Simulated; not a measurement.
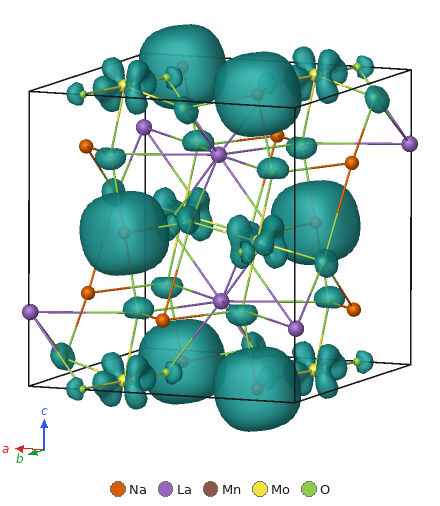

Figure. NaLaMnMoO₆. Isosurfaces of the magnetisation density (up minus down) at +0.05 (teal) and −0.05 e/Å³ (pink), seen at an oblique angle. Sticks mark near contacts.

Space group C2/c (the run itself found P-1); a generated structure, not necessarily the stable one; the SCF solution may not be the lowest one; the program warned that another magnetic order may lie lower and a starting moment wasn't kept; spin-polarised.

Method: Kohn-Sham DFT of a periodic cell, r2SCAN, built-in PAW.

**Which atoms carry the moments, and with what signs?**

The largest spin moments sit on Mn: +3.9 μB (×4) in one cell of 40 atoms, with smaller moments on other sites: Mo (up to +0.11 μB): parallel moments (a ferromagnetic arrangement) in this solution. The cell of the calculation (20 atoms) carries 9.7 μB of net spin moment. Only one sign reaches the isovalue.

The r2SCAN cell relaxation behind this (20 atoms in its input) needed 11 min on 8 threads of Arm Neoverse V1, with a peak memory of 3.3 GiB. The host was shared, and the program was a development build.
